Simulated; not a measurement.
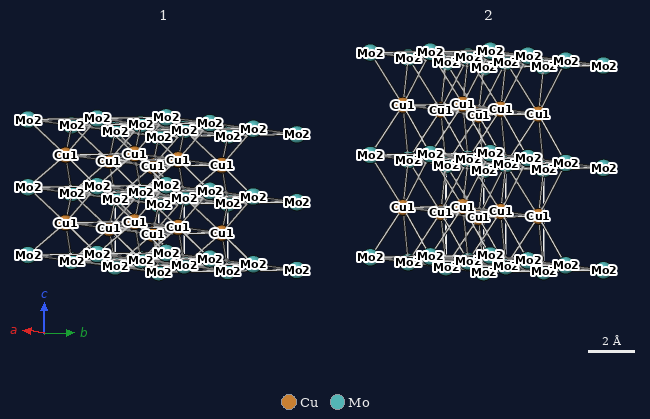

Two geometries of solid CuMo (a generated structure, set up in P-6m2) (coarse preliminary run), drawn at one scale. One is the start of a relaxation, the other its converged end. The picture is a ball-and-stick view of the cell of the calculation, repeated 3 × 2 × 2 with one cell outlined, seen from a free direction.

Theory: DFT PBE, scalar-relativistic, plane waves, PAW. (plane-wave cutoff 420 eV; k-point mesh 6 × 6 × 6; occupations gaussian; smearing width 0.1 eV; no spin polarisation; cell and atoms relaxed; force threshold 0.04 eV/Å; at most 70 steps)

**Which one is relaxed?**

Structure 2 is the relaxed one. The energy falls by 1235 meV per atom in 14 accepted moves (18 points after the start). All forces vanish by symmetry, so only the cell relaxes. The pressure goes from 60.23 to −0.05 GPa. The line search rejected the trial step at point 8 of the run, counted from 0. The SCF was repeated 3 times at an unchanged geometry on a basis and grid sized afresh for the cell, which shifted the energy by 180 meV per atom at most. The atoms keep their places relative to the cell (all moves are under 0.005 Å). Cell: a = b 3.089 → 2.679 Å (−13.3 %), c 3.013 → 4.551 Å (+51.0 %). Volume +13.5 %. Near-neighbour distances that change, for instance: Mo2–Mo2 3.013 → 4.551 Å, Cu1–Mo2 2.335 → 2.751 Å, Mo2–Mo2 (another image) 3.089 → 2.679 Å, Cu1–Cu1 3.089 → 2.679 Å. The space group stays P-6m2 (No. 187). Cost: 30 s on 1 thread of Arm Neoverse V2, on a shared host, peak memory 0.31 GiB.
